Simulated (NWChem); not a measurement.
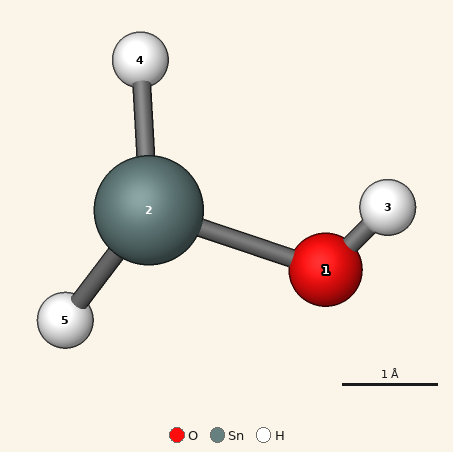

Fig. 1: The structure (ball-and-stick view, seen at a tilt; atoms are numbered from 1 in the order of the input). Sticks mark near contacts. Bond lengths as drawn: H–O 0.96 Å, H–Sn 1.72 to 1.73 Å and O–Sn 1.98 Å.

# Run report: SnH₃O, energy and gradient calculation

System: SnH₃O, multiplicity 2.
Method: M06-2X/LANL2DZ, UKS, core potentials LANL2DZ (NWChem 7.3.0).

The geometry comes from this level: PBE0-D4/def2-TZVP.

What the program printed
```
Northwest Computational Chemistry Package (NWChem) 7.3.0
             --------------------------------------------------------

           Job information
           ---------------

    nwchem branch   = 7.3.0
    use scalapack   = T
    input           = h3osn.nw
    prefix          = h3osn.
    data base       = ./h3osn.db
    status          = startup
    nproc           =        1

           Memory information
           ------------------

    heap     =     72089594 doubles =      550.0 Mbytes
    stack    =     72089599 doubles =      550.0 Mbytes
    global   =    144179200 doubles =     1100.0 Mbytes (distinct from heap & stack)
    total    =    288358393 doubles =     2200.0 Mbytes
    verify   = yes
    hardfail = no

           Directory information
           ---------------------

  0 permanent = .
  0 scratch   = .

                                NWChem Input Module
                                -------------------

                                  H3OSn gradient
                                  --------------

 Scaling coordinates for geometry "geometry" by  1.889725989
 (inverse scale =  0.529177249)

                             Geometry "geometry" -> ""
                             -------------------------

 Output coordinates in angstroms (scale by  1.889725989 to convert to a.u.)

  No.       Tag          Charge          X              Y              Z
 ---- ---------------- ---------- -------------- -------------- --------------
    1 O                    8.0000     0.70740000    -0.73290000     0.86190000
    2 Sn                  50.0000     0.10450000     0.30880000    -0.70550000
    3 H                    1.0000     0.36860000    -1.63130000     0.87320000
    4 H                    1.0000    -1.60680000     0.06130000    -0.84590000
    5 H                    1.0000     0.47630000     1.92040000    -0.22490000

      Atomic Mass
      -----------

      O                 15.994910
      Sn               117.901800
      H                  1.007825

 Effective nuclear repulsion energy (a.u.)     156.0400462230

            Nuclear Dipole moment (a.u.)
            ----------------------------
        X                 Y               Z
 ---------------- ---------------- ----------------
    19.1283733742    18.7596878338   -54.0034554660

            XYZ format geometry
            -------------------
     5
 geometry
 O                     0.70740000    -0.73290000     0.86190000
 Sn                    0.10450000     0.30880000    -0.70550000
 H                     0.36860000    -1.63130000     0.87320000
 H                    -1.60680000     0.06130000    -0.84590000
 H                     0.47630000     1.92040000    -0.22490000

 ==============================================================================
                                internuclear distances
 ------------------------------------------------------------------------------
       center one      |      center two      | atomic units |  angstroms
 ------------------------------------------------------------------------------
    2 Sn               |   1 O                |     3.73448  |     1.97620
    3 H                |   1 O                |     1.81457  |     0.96023
    4 H                |   2 Sn               |     3.27829  |     1.73480
    5 H                |   2 Sn               |     3.25476  |     1.72234
 ------------------------------------------------------------------------------
                         number of included internuclear distances:          4
 ==============================================================================

 ==============================================================================
                                 internuclear angles
 ------------------------------------------------------------------------------
        center 1       |       center 2       |       center 3       |  degrees
 ------------------------------------------------------------------------------
    2 Sn               |   1 O                |   3 H                |   113.26
    1 O                |   2 Sn               |   4 H                |   106.85
    1 O                |   2 Sn               |   5 H                |   101.89
    4 H                |   2 Sn               |   5 H                |   111.66
 ------------------------------------------------------------------------------
                            number of included internuclear angles:          4
 ==============================================================================

                      Basis "ao basis" -> "" (spherical)
                      -----
  [basis functions not shown]

 Summary of "ao basis" -> "" (spherical)
 ------------------------------------------------------------------------------
       Tag                 Description            Shells   Functions and Types
 ---------------- ------------------------------  ------  ---------------------
 O                          LANL2DZ                  5        9   3s2p
 Sn                         LANL2DZ                  4        8   2s2p
 H                          LANL2DZ                  2        2   2s

                 ECP       "ecp basis" -> "" (cartesian)
                -----
  [basis functions not shown]

                                 NWChem DFT Module
                                 -----------------

                                  H3OSn gradient

  Caching 1-el integrals
   Time after variat. SCF:      0.1

     ---------------------------------------------
      Total Density - Mulliken Population Analysis
     ---------------------------------------------

    Atom       Charge   Shell Charges
 -----------   ------   -------------------------------------------------------
    1 O    8     9.21   2.00  0.96  0.90  3.79  1.56
    2 Sn   4     3.05   0.38  1.12  0.96  0.59
    3 H    1     0.49   0.37  0.12
    4 H    1     1.13   0.42  0.71
    5 H    1     1.13   0.42  0.70

     --------------------------------------------
      Spin Density - Mulliken Population Analysis
     --------------------------------------------

    Atom       Charge   Shell Charges
 -----------   ------   -------------------------------------------------------
    1 O    8     0.04  -0.00  0.00 -0.00  0.04 -0.01
    2 Sn   4     0.78   0.04  0.17  0.25  0.31
    3 H    1     0.00   0.00  0.00
    4 H    1     0.09   0.03  0.06
    5 H    1     0.09   0.03  0.05
   Time prior to 1st pass:      0.1

           Memory utilization after 1st SCF pass:
           Heap Space remaining (MW):       36.83            36834530
          Stack Space remaining (MW):       72.09            72089204

   convergence    iter        energy       DeltaE   RMS-Dens  Diis-err    time
 ---------------- ----- ----------------- --------- --------- ---------  ------
 d= 0,ls=0.0,diis     1    -80.2280450504 -9.99D+01  2.24D-02  1.28D-01     0.4
                                                     2.41D-02  1.30D-01
 d= 0,ls=0.0,diis     2    -80.1382305189  8.98D-02  1.27D-02  3.69D-01     0.7
                                                     1.47D-02  3.52D-01
 d= 0,ls=0.0,diis     3    -80.2955245268 -1.57D-01  1.50D-03  4.24D-04     1.1
                                                     9.49D-04  5.60D-04
 d= 0,ls=0.0,diis     4    -80.2959686865 -4.44D-04  5.14D-04  1.56D-05     1.4
                                                     2.75D-04  8.48D-06
 d= 0,ls=0.0,diis     5    -80.2951191260  8.50D-04  8.48D-05  6.40D-06     1.7
                                                     1.78D-04  4.90D-05
  Resetting Diis
 d= 0,ls=0.0,diis     6    -80.2951412893 -2.22D-05  3.26D-04  4.17D-06     2.1
                                                     5.89D-04  3.04D-05
 d= 0,ls=0.0,diis     7    -80.2951804139 -3.91D-05  6.94D-05  3.50D-07     2.4
                                                     9.66D-05  7.48D-07
 d= 0,ls=0.0,diis     8    -80.2951818556 -1.44D-06  2.05D-05  2.67D-08     2.8
                                                     3.01D-05  1.25D-07
 d= 0,ls=0.0,diis     9    -80.2951820719 -2.16D-07  1.29D-05  9.73D-08     3.1
                                                     1.05D-05  3.90D-08
 d= 0,ls=0.0,diis    10    -80.2951821382 -6.63D-08  9.45D-06  1.47D-09     3.5
                                                     1.57D-05  1.92D-08
 d= 0,ls=0.0,diis    11    -80.2951821699 -3.18D-08  2.01D-06  3.92D-10     3.9
                                                     2.64D-06  2.70D-10
 d= 0,ls=0.0,diis    12    -80.2951821709 -9.68D-10  5.54D-07  3.44D-11     4.2
                                                     5.07D-07  2.02D-11

         Total DFT energy =      -80.295182170917
      One electron energy =     -149.539304817807
           Coulomb energy =       60.171938240810
    Exchange-Corr. energy =      -10.583607696074
 Nuclear repulsion energy =       19.655792102154

 Numeric. integr. density =       14.999999941119

     Total iterative time =      4.1s

     ---------------------------------------------
      Total Density - Mulliken Population Analysis
     ---------------------------------------------

    Atom       Charge   Shell Charges
 -----------   ------   -------------------------------------------------------
    1 O    8     8.86   2.00  0.92  0.96  3.42  1.56
    2 Sn   4     3.25   0.38  1.07  1.31  0.49
    3 H    1     0.62   0.49  0.13
    4 H    1     1.15   0.46  0.69
    5 H    1     1.12   0.46  0.66

     --------------------------------------------
      Spin Density - Mulliken Population Analysis
     --------------------------------------------

    Atom       Charge   Shell Charges
 -----------   ------   -------------------------------------------------------
    1 O    8     0.10  -0.00  0.00 -0.00  0.11 -0.01
    2 Sn   4     0.72   0.04  0.16  0.33  0.19
    3 H    1    -0.00  -0.00 -0.00
    4 H    1     0.10   0.04  0.06
    5 H    1     0.09   0.04  0.05

     -------------------------------------------
      Total Density - Lowdin Population Analysis
     -------------------------------------------

    Atom       Charge   Shell Charges
 -----------   ------   -------------------------------------------------------
    1 O    8     8.75   1.99  0.89  0.80  3.23  1.83
    2 Sn   4     3.30   0.44  0.83  1.25  0.78
    3 H    1     0.71   0.46  0.25
    4 H    1     1.13   0.46  0.67
    5 H    1     1.11   0.46  0.65

     ------------------------------------------
      Spin Density - Lowdin Population Analysis
     ------------------------------------------

    Atom       Charge   Shell Charges
 -----------   ------   -------------------------------------------------------
    1 O    8     0.11   0.00  0.00 -0.00  0.11 -0.00
    2 Sn   4     0.74   0.06  0.12  0.33  0.23
    3 H    1    -0.00  -0.00 -0.00
    4 H    1     0.08   0.05  0.03
    5 H    1     0.07   0.04  0.03

     --------------------------
     Expectation value of S2:
     --------------------------
      <S2> =      0.7525 (Exact =     0.7500)

                         DFT ENERGY GRADIENTS

    atom               coordinates                        gradient
                 x          y          z           x          y          z
   1 O       1.336792  -1.384980   1.628755    0.004210  -0.016103   0.016262
   2 Sn      0.197476   0.583547  -1.333202   -0.006426  -0.001841  -0.007279
   3 H       0.696553  -3.082710   1.650109    0.000552   0.018802  -0.010001
   4 H      -3.036412   0.115840  -1.598519    0.000573  -0.000577  -0.000165
   5 H       0.900076   3.629030  -0.424999    0.001091  -0.000281   0.001183

 Task  times  cpu:        4.8s     wall:        4.8s
 Total times  cpu:        4.8s     wall:        4.8s
```

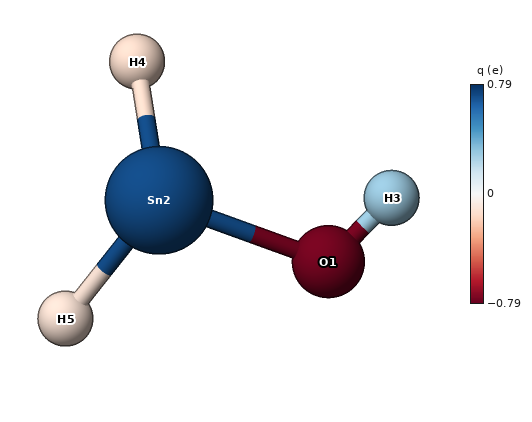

Fig. 2: Löwdin charges, as the colour of each atom (ball-and-stick view, seen on its broad side; atoms are numbered from 1 in the order of the input). By element: O −0.75, Sn +0.70 and H −0.13 to +0.29 e.

This output came from the following input.

Input file
```
start h3osn
title "H3OSn gradient"
memory 2200 mb

geometry noautosym nocenter noautoz
 load h3osn.xyz
end

basis spherical bse
 O library LANL2DZ
 Sn library LANL2DZ
 H library LANL2DZ
end

ecp bse
 Sn library LANL2DZ
end

dft
 xc m06-2x
 mult 2
 grid fine
 convergence energy 1e-08
 iterations 100
 mulliken
 print low
end

task dft gradient
```

File h3osn.xyz
```
5
H3OSn gradient
O      0.707400    -0.732900     0.861900
Sn     0.104500     0.308800    -0.705500
H      0.368600    -1.631300     0.873200
H     -1.606800     0.061300    -0.845900
H      0.476300     1.920400    -0.224900
```

Run as:
```bash
nwchem h3osn.nw > h3osn.out
```

Key numbers

- outcome: converged
- total energy: −80.295182 hartree
- largest force: 1.197 eV/Å
- ⟨S²⟩: 0.752
- hardware: 1 thread of Intel Xeon (Granite Rapids), 16 GiB of memory available, shared host
- wall time: 5.7 s
- peak memory: 0.11 GiB
